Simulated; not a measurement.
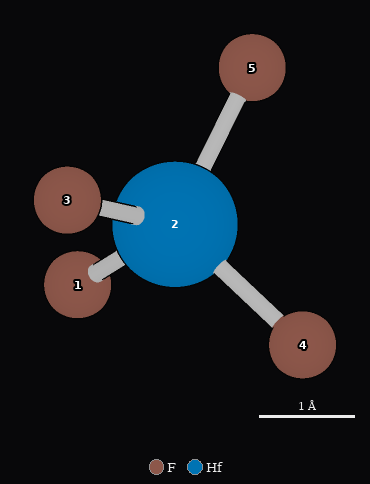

Fig. 1: The input geometry (ball-and-stick view, seen at a tilt; atoms are numbered from 1 in the order of the input). Sticks mark near contacts.

**Run report: HfF$_{4}$ (charge +1), single-point calculation**

System: HfF$_{4}$, charge +1, multiplicity 2.
Method: B3LYP/def2-SVP, UKS, core potentials def2-SVP.

The run did not end well. The geometry is that of the parent species in another charge or spin state. The geometry comes from this level: PBE0-D4/def2-TZVP.

### The input
```yaml
crystal:
  periodic: [false, false, false]
  atoms:
    - symbol: F
      position_ang: [-0.908700, -0.112040, 1.661430]
    - symbol: Hf
      position_ang: [-0.000000, 0.000000, -0.000000]
    - symbol: F
      position_ang: [1.622880, -0.977200, 0.099740]
    - symbol: F
      position_ang: [-1.093180, -0.727680, -1.368970]
    - symbol: F
      position_ang: [0.379000, 1.816910, -0.392190]
basis:
  gaussian:
    orbitals: def2-SVP
total_charge: 1
magnetization:
  spin_polarized: true
  initial_magnetization: 1
hamiltonian:
  xc: {name: B3LYP}
accuracy: high
output: {orbitals: {seedname: orbitals}}
```

Launch command:
```bash
dft run job.yaml --threads 1 --pin off --max-ram 3480MiB --events-out events.jsonl --progress --plain --runs-dir runs
```

### Log
```
Functional definition: B3LYP
  name "B3LYP"
  parameter a0 = 0.2
  parameter ax = 0.72
  parameter ac = 0.81
  exchange = (1 - a0 - ax)*slater_x + ax*b88_x + a0*exact_x
  correlation = (1 - ac)*vwn_rpa_c + ac*lyp_c
1810 factors; integrals over basis functions are off by at most 3.2e-9 eV
mean field evaluation 1: about -12148.3780 eV, gradient 6.3e1 eV
mean field evaluation 2: about -12088.3924 eV, gradient 1.5e2 eV
mean field evaluation 4: about -12157.9316 eV, gradient 2.9e1 eV
mean field evaluation 8: about -12160.9908 eV, gradient 1.2e0 eV
mean field evaluation 16: about -12161.0619 eV, gradient 5.5e-3 eV
mean field evaluation 32: about -12161.0614 eV, gradient 3.9e-1 eV
mean field evaluation 64: about -12161.0720 eV, gradient 1.9e-6 eV
mean field evaluation 96: about -12161.0720 eV, gradient 1.4e-2 eV
mean field evaluation 128: about -12161.0720 eV, gradient 8.6e-5 eV
mean field evaluation 160: about -12161.0718 eV, gradient 4.6e-2 eV
mean field evaluation 192: about -12161.0720 eV, gradient 1.8e-3 eV
mean field evaluation 224: about -12161.0656 eV, gradient 7.7e-1 eV
mean field evaluation 256: about -12161.0720 eV, gradient 3.7e-4 eV
```

### Outcome

```tsv
quantity	value
outcome	stopped at the time limit
hardware	1 thread of Intel Xeon @ 2.90GHz (Ice Lake), 64 GiB of memory available, shared host
wall time	6.8 min
peak memory	0.57 GiB
```

### What went wrong

The run was cut off by its time limit, so the output is incomplete.
